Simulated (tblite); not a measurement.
**Geometry relaxation, with input and output: C₂H₇F₃OSi₂ (part 1 of 2)**

- system: C₂H₇F₃OSi₂
- method: GFN2-xTB geometry optimisation, gas phase (tblite 0.8.0)

It belongs to a series of runs on one base structure; here: constitutional isomer.

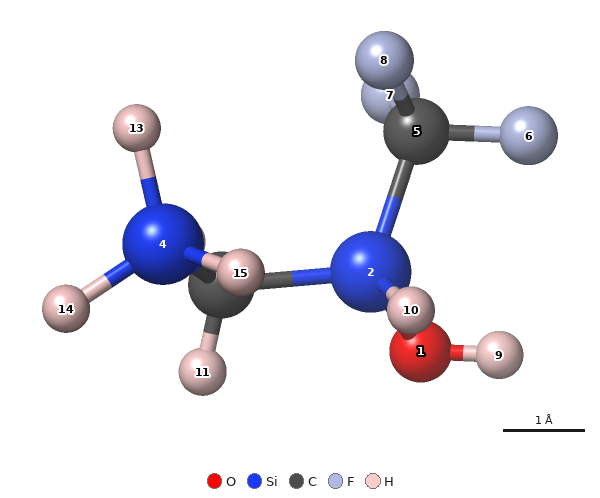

The starting structure (ball-and-stick view, seen at a tilt; atoms are numbered from 1 in the order of the input). Bond lengths as drawn: C–F 1.37 to 1.40 Å, C–H 1.10 to 1.12 Å, C–Si 1.86 to 1.87 Å, H–O 0.99 Å, H–Si 1.47 to 1.48 Å and O–Si 1.70 Å.

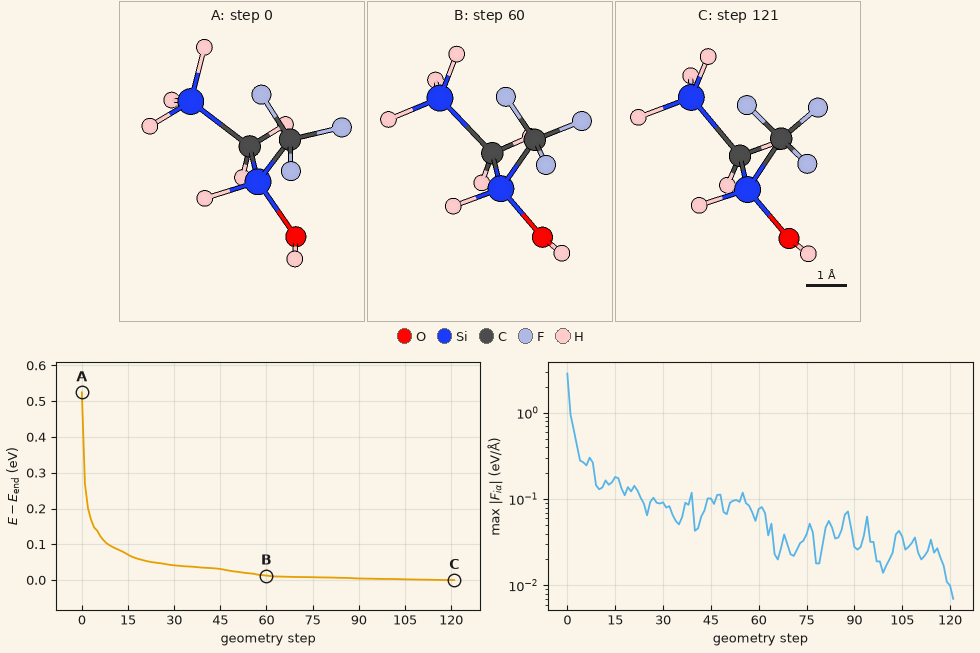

Frames of the relaxation (ball-and-stick view, seen at a tilt) above the curves, on which the letters mark them (steps are counted from 0).

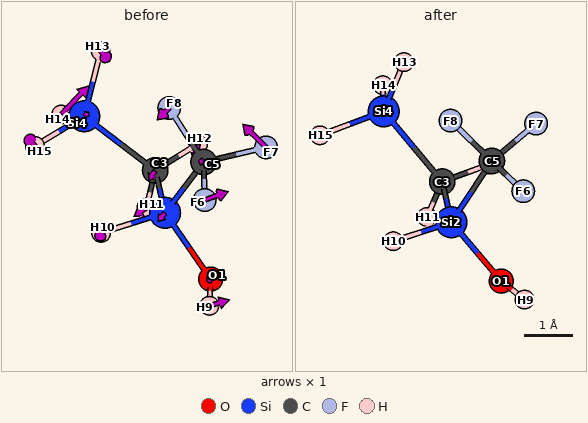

Before (left) and after (right) the relaxation, at one scale (ball-and-stick view, seen at a tilt). The pink arrows give the displacements, at true length. The atom that moves furthest after the best rigid fit is H14 (0.84 Å). By element the largest moves are H 0.84 Å, F 0.80 Å, C 0.28 Å, Si 0.26 Å, O 0.14 Å. Distances before and after: Si2–C5 1.870 → 1.953 Å, O1–Si2 1.696 → 1.618 Å, C3–Si4 1.863 → 1.910 Å, C5–F6 1.398 → 1.357 Å. Among the angles that change: Si2–O1–H9 109.4° → 124.2°, C3–Si2–H10 107.2° → 117.7°, C5–Si2–H10 110.1° → 103.9°. Over 121 geometry steps the energy falls by 0.525 eV. Largest force component: 2.9 eV/Å at the start, 0.007 eV/Å at the end. (Atoms are counted from 1 in the order of the input.)

These pictures come from the run below.

Input file
```
{"job": {"kind": "relax", "xc": "GFN2-xTB", "basis": "xTB"}, "charge": 0, "multiplicity": 1}
O     -1.616000    -0.702900    -1.791500
Si    -0.730100     0.082000    -0.577000
C      0.961900    -0.697300    -0.447100
Si     2.206100     0.428300     0.363300
C     -1.701000    -0.007500     1.018900
F     -2.899600     0.662600     0.759100
F     -2.028200    -1.297000     1.359600
F     -1.100900     0.648900     2.067100
H     -2.439700    -0.192700    -1.978600
H     -0.533600     1.482800    -0.969600
H      1.321200    -0.875600    -1.489000
H      0.954000    -1.675100     0.057100
H      2.233200     0.250900     1.835500
H      3.509800     0.096000    -0.219900
H      1.858500     1.804400    -0.009700
```

The first line tells a small driver script what to run in tblite; the rest is the geometry in Å.

Run as:
```bash
OMP_NUM_THREADS=1 python <driver script> task.json out
```

The program's output
```
step      E/eV     max force
  0    -805.56355    2.961
  1    -805.81869    1.013
  2    -805.88783    0.722
  3    -805.91994    0.491
  4    -805.94128    0.304
  5    -805.95026    0.325
  6    -805.96569    0.297
  7    -805.97636    0.351
  8    -805.98515    0.290
  9    -805.99089    0.182
 10    -805.99568    0.181
 11    -805.99990    0.185
 12    -806.00379    0.184
 13    -806.00774    0.160
 14    -806.01221    0.204
 15    -806.01723    0.219
 16    -806.02192    0.181
 17    -806.02549    0.137
 18    -806.02818    0.147
 19    -806.03058    0.153
 20    -806.03294    0.150
 21    -806.03515    0.148
 22    -806.03694    0.130
 23    -806.03837    0.107
 24    -806.03954    0.096
 25    -806.04064    0.089
 26    -806.04181    0.100
 27    -806.04323    0.109
 28    -806.04483    0.119
 29    -806.04609    0.093
 30    -806.04699    0.096
 31    -806.04780    0.089
 32    -806.04868    0.095
 33    -806.04949    0.089
 34    -806.05005    0.074
 35    -806.05045    0.055
 36    -806.05092    0.073
 37    -806.05164    0.116
 38    -806.05256    0.120
 39    -806.05336    0.123
 40    -806.05389    0.056
 41    -806.05430    0.060
 42    -806.05478    0.084
 43    -806.05540    0.076
 44    -806.05621    0.108
 45    -806.05735    0.109
 46    -806.05875    0.141
 47    -806.06044    0.167
 48    -806.06216    0.133
 49    -806.06353    0.074
 50    -806.06455    0.077
 51    -806.06563    0.100
 52    -806.06692    0.132
 53    -806.06811    0.131
 54    -806.06901    0.101
 55    -806.06985    0.126
 56    -806.07082    0.100
 57    -806.07296    0.126
 58    -806.07390    0.097
 59    -806.07492    0.065
 60    -806.07572    0.087
 61    -806.07679    0.093
 62    -806.07774    0.091
 63    -806.07826    0.045
 64    -806.07838    0.060
 65    -806.07864    0.032
 66    -806.07881    0.025
 67    -806.07911    0.031
 68    -806.07934    0.039
 69    -806.07957    0.035
 70    -806.07971    0.026
 71    -806.07983    0.027
 72    -806.07991    0.027
 73    -806.07999    0.033
 74    -806.08009    0.037
 75    -806.08027    0.040
 76    -806.08051    0.053
 77    -806.08074    0.043
 78    -806.08087    0.023
 79    -806.08094    0.019
 80    -806.08103    0.029
 81    -806.08120    0.047
 82    -806.08146    0.058
 83    -806.08175    0.050
 84    -806.08196    0.035
 85    -806.08209    0.036
 86    -806.08225    0.047
 87    -806.08256    0.067
 88    -806.08304    0.073
 89    -806.08353    0.047
 90    -806.08383    0.040
 91    -806.08400    0.027
 92    -806.08417    0.030
 93    -806.08437    0.043
 94    -806.08426    0.094
 95    -806.08468    0.040
 96    -806.08479    0.039
 97    -806.08501    0.024
 98    -806.08508    0.023
 99    -806.08520    0.017
100    -806.08523    0.018
101    -806.08530    0.022
102    -806.08542    0.034
103    -806.08564    0.051
104    -806.08594    0.056
105    -806.08622    0.049
106    -806.08641    0.036
107    -806.08653    0.035
108    -806.08668    0.035
109    -806.08683    0.037
110    -806.08703    0.026
111    -806.08721    0.025
112    -806.08728    0.030
113    -806.08742    0.031
114    -806.08758    0.044
115    -806.08774    0.028
116    -806.08790    0.033
117    -806.08801    0.025
118    -806.08813    0.022
119    -806.08819    0.014
120    -806.08822    0.011
121    -806.08823    0.009
```

Trajectory as extended XYZ (Å, eV, eV/Å), 32 of the 122 frames kept, from step=0 to step=121
```
15
Properties=species:S:1:pos:R:3:forces:R:3 step=0 energy=-805.56355
O    -1.6160   -0.7029   -1.7915   -0.2530   1.7980   1.3080
Si   -0.7301    0.0820   -0.5770    0.3610  -0.7080  -2.8520
C     0.9619   -0.6973   -0.4471   -0.0840  -1.0570  -0.7950
Si    2.2061    0.4283    0.3633    0.7220   0.5390   0.6860
C    -1.7010   -0.0075    1.0189   -1.0780   0.2660   0.8080
F    -2.8996    0.6626    0.7591    0.8310  -0.6990   0.7560
F    -2.0282   -1.2970    1.3596    0.1990   1.4220   0.2720
F    -1.1009    0.6489    2.0671   -0.8930  -0.9560  -0.6510
H    -2.4397   -0.1927   -1.9786    0.8200  -0.9390  -0.0230
H    -0.5336    1.4828   -0.9696   -0.3400  -0.0110   0.1890
H     1.3212   -0.8756   -1.4890   -0.3790  -0.0230   0.7290
H     0.9540   -1.6751    0.0571   -0.0530   0.2690  -0.2520
H     2.2332    0.2509    1.8355   -0.0340   0.0700  -0.3870
H     3.5098    0.0960   -0.2199    0.0540   0.0180   0.1020
H     1.8585    1.8044   -0.0097    0.1290   0.0100   0.1100
15
Properties=species:S:1:pos:R:3:forces:R:3 step=4 energy=-805.94128
O    -1.6224   -0.6511   -1.7544   -0.0970  -0.0050  -0.1710
Si   -0.6933    0.0781   -0.6581   -0.0910   0.1190   0.1330
C     0.9728   -0.7220   -0.4634    0.1930  -0.0130  -0.0250
Si    2.2285    0.4427    0.3789    0.0470  -0.0540  -0.0920
C    -1.7086    0.0084    0.9899   -0.1220  -0.0090   0.1860
F    -2.8934    0.6392    0.8088   -0.1360   0.0630  -0.0060
F    -2.0266   -1.2376    1.3940    0.0400  -0.0670  -0.0290
F    -1.1447    0.6024    2.0575    0.1180   0.0590   0.0210
H    -2.4451   -0.2312   -1.9979   -0.1430  -0.1910  -0.1130
H    -0.5600    1.4913   -0.9592   -0.1190   0.2800  -0.0070
H     1.3169   -0.8954   -1.4776    0.1390  -0.2080  -0.0740
H     0.9475   -1.6796    0.0461   -0.0530  -0.0780  -0.0220
H     2.2311    0.2549    1.8232   -0.0140   0.0150   0.0450
H     3.5217    0.0978   -0.2106    0.1290   0.0230   0.0770
H     1.8712    1.8100    0.0008    0.1080   0.0660   0.0780
15
Properties=species:S:1:pos:R:3:forces:R:3 step=8 energy=-805.98515
O    -1.6298   -0.6307   -1.7694    0.0920   0.1080   0.0350
Si   -0.6945    0.1036   -0.6635   -0.0730   0.0050  -0.0900
C     0.9923   -0.7304   -0.4801   -0.2650   0.0630  -0.1000
Si    2.2478    0.4381    0.3705   -0.0170  -0.0420   0.0090
C    -1.7252    0.0164    0.9993    0.0650   0.0020  -0.0240
F    -2.9198    0.6423    0.8333    0.0930  -0.0400   0.0650
F    -2.0221   -1.2351    1.4035   -0.0140  -0.0280  -0.0740
F    -1.1380    0.6020    2.0619   -0.0060   0.0940  -0.0390
H    -2.4852   -0.2872   -2.0308    0.0770  -0.1270   0.0530
H    -0.6005    1.5428   -0.9521   -0.0750  -0.1380   0.0750
H     1.3465   -0.9495   -1.4881   -0.0110  -0.0040   0.0630
H     0.9340   -1.6915    0.0357   -0.0320   0.1590  -0.0090
H     2.2271    0.2600    1.8225   -0.0070  -0.0090  -0.0650
H     3.5592    0.1041   -0.1883    0.0700   0.0130   0.0640
H     1.9038    1.8232    0.0236    0.1010  -0.0570   0.0360
15
Properties=species:S:1:pos:R:3:forces:R:3 step=12 energy=-806.00379
O    -1.6173   -0.6140   -1.7831    0.0170  -0.1100  -0.1180
Si   -0.7075    0.1189   -0.6697    0.0130  -0.0230   0.0180
C     0.9698   -0.7182   -0.4992    0.1650   0.0400   0.0720
Si    2.2513    0.4243    0.3615    0.0170   0.0040  -0.0130
C    -1.7202    0.0189    1.0003   -0.0070   0.0110  -0.0170
F    -2.9177    0.6387    0.8540   -0.0210   0.0160  -0.0270
F    -2.0179   -1.2376    1.3933    0.0860   0.0250   0.0140
F    -1.1331    0.6172    2.0560    0.0390  -0.0590  -0.0140
H    -2.4957   -0.3367   -2.0360   -0.0170  -0.0450   0.0430
H    -0.6339    1.5498   -0.9351   -0.0320   0.1150   0.0190
H     1.3535   -0.9719   -1.4859   -0.1190   0.0900  -0.0630
H     0.9156   -1.6668    0.0332   -0.1090   0.0390   0.0770
H     2.2231    0.2580    1.8122   -0.0240  -0.0630  -0.0070
H     3.5859    0.1083   -0.1634   -0.0530  -0.0400   0.0420
H     1.9397    1.8192    0.0400    0.0460   0.0020  -0.0250
15
Properties=species:S:1:pos:R:3:forces:R:3 step=16 energy=-806.02192
O    -1.5918   -0.6219   -1.8227    0.0210   0.0680   0.1080
Si   -0.7172    0.1324   -0.6844   -0.0130   0.0940  -0.1150
C     0.9682   -0.6922   -0.5044   -0.1750  -0.0320  -0.0310
Si    2.2613    0.4152    0.3552    0.0430   0.0940   0.0980
C    -1.7129    0.0245    0.9918   -0.0360  -0.0090   0.0130
F    -2.9171    0.6369    0.8693   -0.0210  -0.0150  -0.0380
F    -1.9890   -1.2352    1.3853    0.0160  -0.0540   0.0140
F    -1.1158    0.6185    2.0433    0.0740  -0.0100  -0.0240
H    -2.5029   -0.4062   -2.0229    0.0820  -0.0640   0.0390
H    -0.6806    1.5769   -0.9087   -0.0200   0.0100  -0.0420
H     1.3219   -0.9647   -1.4977   -0.0230   0.0190   0.0270
H     0.8657   -1.6228    0.0531    0.0400  -0.0340  -0.0170
H     2.2104    0.2341    1.7995   -0.0390  -0.0620   0.0900
H     3.6025    0.0967   -0.1262    0.0630  -0.1130  -0.0580
H     1.9929    1.8159    0.0475   -0.0120   0.1080  -0.0630
15
Properties=species:S:1:pos:R:3:forces:R:3 step=20 energy=-806.03294
O    -1.5725   -0.6200   -1.8322   -0.0250   0.0050   0.0000
Si   -0.7244    0.1594   -0.6989    0.0100   0.0140   0.1190
C     0.9498   -0.6744   -0.5054    0.1150   0.0710   0.0650
Si    2.2703    0.4215    0.3630   -0.0370  -0.0390  -0.0300
C    -1.7101    0.0241    0.9845    0.0330  -0.0170  -0.0210
F    -2.9195    0.6305    0.8740    0.0220  -0.0490   0.0420
F    -1.9686   -1.2398    1.3819   -0.0110   0.0150  -0.0320
F    -1.0938    0.6162    2.0280   -0.0170   0.0130  -0.0340
H    -2.4978   -0.4605   -2.0086   -0.0110  -0.0370  -0.0030
H    -0.7127    1.6023   -0.9046   -0.0100   0.0790  -0.0780
H     1.2977   -0.9556   -1.4986    0.0220   0.0170   0.0500
H     0.8421   -1.6018    0.0600    0.0220   0.0180  -0.0550
H     2.1946    0.2077    1.8083   -0.0150   0.0150  -0.0360
H     3.6164    0.0666   -0.1132   -0.1230  -0.0460   0.0080
H     2.0241    1.8318    0.0399    0.0240  -0.0590   0.0050
15
Properties=species:S:1:pos:R:3:forces:R:3 step=23 energy=-806.03837
O    -1.5632   -0.6155   -1.8298    0.0620   0.0180   0.0380
Si   -0.7264    0.1781   -0.6942    0.0230  -0.0140  -0.1040
C     0.9480   -0.6560   -0.4979   -0.0170  -0.0360  -0.0390
Si    2.2696    0.4220    0.3666    0.0250   0.0170   0.0490
C    -1.7043    0.0208    0.9782   -0.0490   0.0290   0.0580
F    -2.9171    0.6189    0.8811   -0.0470   0.0150   0.0120
F    -1.9599   -1.2421    1.3752    0.0410  -0.0440  -0.0170
F    -1.0838    0.6171    2.0147    0.0110   0.0120   0.0560
H    -2.4939   -0.4923   -1.9996   -0.0570  -0.0120  -0.0030
H    -0.7289    1.6225   -0.9167   -0.0050  -0.0040  -0.0340
H     1.2886   -0.9451   -1.4897    0.0580   0.0610  -0.0310
H     0.8368   -1.5894    0.0548   -0.0050   0.0080   0.0290
H     2.1834    0.1955    1.8104   -0.0030   0.0520  -0.0460
H     3.6054    0.0399   -0.1092   -0.0660  -0.0340   0.0040
H     2.0413    1.8336    0.0340    0.0300  -0.0670   0.0280
15
Properties=species:S:1:pos:R:3:forces:R:3 step=27 energy=-806.04323
O    -1.5556   -0.6091   -1.8320   -0.0160  -0.0420  -0.0540
Si   -0.7267    0.1972   -0.7045   -0.0510  -0.0130   0.0790
C     0.9433   -0.6434   -0.5016    0.0110   0.0240  -0.0030
Si    2.2705    0.4189    0.3734   -0.0410  -0.0550  -0.0430
C    -1.7044    0.0252    0.9793    0.0460   0.0160  -0.0430
F    -2.9250    0.6109    0.8962    0.0230  -0.0200   0.0390
F    -1.9402   -1.2481    1.3648    0.0390   0.0640  -0.0200
F    -1.0756    0.6194    2.0148   -0.0640  -0.0290   0.0150
H    -2.4939   -0.5332   -1.9907   -0.0210   0.0080   0.0150
H    -0.7502    1.6406   -0.9314    0.0140  -0.0140  -0.0240
H     1.2948   -0.9263   -1.4913    0.0260   0.0160  -0.0180
H     0.8258   -1.5732    0.0565   -0.0130  -0.0030  -0.0290
H     2.1717    0.1957    1.8086   -0.0070   0.0330   0.1040
H     3.5915    0.0074   -0.1012    0.0470  -0.0510  -0.0150
H     2.0697    1.8262    0.0371    0.0070   0.0650  -0.0020
15
Properties=species:S:1:pos:R:3:forces:R:3 step=31 energy=-806.04780
O    -1.5515   -0.6094   -1.8375   -0.0040  -0.0120   0.0220
Si   -0.7350    0.2116   -0.7084    0.0150  -0.0140  -0.0570
C     0.9367   -0.6275   -0.5065   -0.0020   0.0200   0.0080
Si    2.2673    0.4117    0.3808    0.0520   0.0490   0.0530
C    -1.6990    0.0336    0.9775   -0.0080   0.0010   0.0290
F    -2.9294    0.5986    0.9167   -0.0080   0.0050  -0.0170
F    -1.9106   -1.2470    1.3475    0.0110  -0.0410  -0.0150
F    -1.0784    0.6181    2.0211    0.0160   0.0300   0.0160
H    -2.4949   -0.5691   -1.9755   -0.0360   0.0120   0.0020
H    -0.7650    1.6520   -0.9569    0.0090  -0.0290   0.0020
H     1.3060   -0.8971   -1.4946   -0.0540  -0.0140   0.0110
H     0.8151   -1.5591    0.0487   -0.0130  -0.0200  -0.0800
H     2.1581    0.2069    1.8243    0.0050   0.0340  -0.0220
H     3.5777   -0.0414   -0.0982   -0.0030  -0.0080   0.0380
H     2.0984    1.8263    0.0392    0.0200  -0.0130   0.0100
15
Properties=species:S:1:pos:R:3:forces:R:3 step=35 energy=-806.05045
O    -1.5571   -0.6154   -1.8368   -0.0360  -0.0030   0.0360
Si   -0.7376    0.2126   -0.7148   -0.0040   0.0090   0.0240
C     0.9369   -0.6170   -0.5066   -0.0020  -0.0180  -0.0130
Si    2.2723    0.4139    0.3908   -0.0320  -0.0280  -0.0300
C    -1.6958    0.0379    0.9799    0.0070  -0.0140  -0.0210
F    -2.9315    0.5927    0.9232    0.0090  -0.0180  -0.0150
F    -1.8938   -1.2504    1.3362   -0.0020   0.0110   0.0160
F    -1.0814    0.6214    2.0285    0.0080  -0.0070  -0.0320
H    -2.5025   -0.5772   -1.9675    0.0030   0.0070   0.0060
H    -0.7658    1.6493   -0.9713   -0.0020   0.0120  -0.0070
H     1.3031   -0.8842   -1.4960   -0.0010   0.0310  -0.0300
H     0.8092   -1.5600    0.0262    0.0040  -0.0100   0.0090
H     2.1538    0.2240    1.8335    0.0030   0.0140   0.0090
H     3.5719   -0.0665   -0.0894    0.0180   0.0090   0.0510
H     2.1139    1.8269    0.0421    0.0270   0.0050  -0.0020
15
Properties=species:S:1:pos:R:3:forces:R:3 step=39 energy=-806.05336
O    -1.5699   -0.6201   -1.8239    0.1050  -0.0250  -0.0110
Si   -0.7444    0.2283   -0.7231   -0.0390  -0.0290   0.0440
C     0.9293   -0.6019   -0.5161    0.0090   0.0000  -0.0240
Si    2.2711    0.4067    0.3962    0.0170   0.0110   0.0250
C    -1.6884    0.0385    0.9747    0.0020   0.0050  -0.0040
F    -2.9326    0.5744    0.9309    0.0030  -0.0080  -0.0120
F    -1.8651   -1.2547    1.3249    0.0040   0.0150   0.0280
F    -1.0729    0.6266    2.0198   -0.0030  -0.0130  -0.0100
H    -2.5137   -0.6115   -1.9507   -0.1190   0.0300   0.0100
H    -0.7845    1.6606   -0.9902    0.0010   0.0380  -0.0090
H     1.2931   -0.8528   -1.5106    0.0310   0.0070  -0.0220
H     0.7926   -1.5527    0.0018    0.0270   0.0040  -0.0010
H     2.1430    0.2457    1.8423   -0.0350  -0.0120  -0.0030
H     3.5735   -0.1044   -0.0444    0.0000  -0.0020   0.0190
H     2.1643    1.8254    0.0467   -0.0020  -0.0200  -0.0330
15
Properties=species:S:1:pos:R:3:forces:R:3 step=43 energy=-806.05540
O    -1.5811   -0.6316   -1.8116   -0.0740   0.0160  -0.0100
Si   -0.7457    0.2195   -0.7184    0.0420   0.0140  -0.0580
C     0.9332   -0.6053   -0.5215    0.0150   0.0210  -0.0030
Si    2.2686    0.4068    0.4024   -0.0180  -0.0200  -0.0230
C    -1.6877    0.0364    0.9757    0.0020  -0.0130   0.0100
F    -2.9325    0.5690    0.9211   -0.0070   0.0030   0.0170
F    -1.8621   -1.2548    1.3315   -0.0130  -0.0140   0.0210
F    -1.0766    0.6265    2.0209   -0.0060   0.0320   0.0120
H    -2.5275   -0.5847   -1.9420    0.0630   0.0020   0.0200
H    -0.7710    1.6533   -1.0022   -0.0180  -0.0350   0.0260
H     1.2990   -0.8361   -1.5213    0.0190  -0.0010   0.0200
H     0.8069   -1.5643   -0.0149    0.0250   0.0250  -0.0240
H     2.1370    0.2623    1.8490   -0.0490  -0.0240   0.0060
H     3.5706   -0.1100   -0.0287    0.0210  -0.0090   0.0180
H     2.1647    1.8208    0.0379   -0.0020   0.0030  -0.0330
15
Properties=species:S:1:pos:R:3:forces:R:3 step=47 energy=-806.06044
O    -1.6129   -0.6484   -1.7911   -0.0180   0.0610  -0.0220
Si   -0.7497    0.2268   -0.7372   -0.0860  -0.0900   0.1120
C     0.9383   -0.5773   -0.5501    0.0450  -0.0270  -0.0030
Si    2.2653    0.3958    0.4183    0.0730   0.0770   0.0170
C    -1.6772    0.0305    0.9753    0.0010   0.0270   0.0010
F    -2.9358    0.5369    0.9249    0.0580  -0.0100  -0.0020
F    -1.8264   -1.2612    1.3462    0.0290   0.0550  -0.0210
F    -1.0736    0.6447    2.0127   -0.0220   0.0010  -0.0250
H    -2.5618   -0.5882   -1.8938    0.0460  -0.0180   0.0040
H    -0.7908    1.6553   -1.0307   -0.0230   0.0050   0.0210
H     1.3180   -0.7734   -1.5505    0.0320  -0.0030  -0.0440
H     0.8264   -1.5526   -0.0764   -0.0350  -0.0440  -0.0020
H     2.0740    0.2897    1.8637   -0.0630  -0.0140  -0.0470
H     3.5728   -0.1715    0.0635   -0.0360  -0.0060   0.0150
H     2.2287    1.8009    0.0033   -0.0030  -0.0130  -0.0020
```

Cost: the GFN2-xTB geometry optimisation behind this (15 atoms in its input) took 0.92 s on one thread of Arm Neoverse V1, with a peak memory of 0.18 GiB. The host was shared with other jobs, which can slow a run.
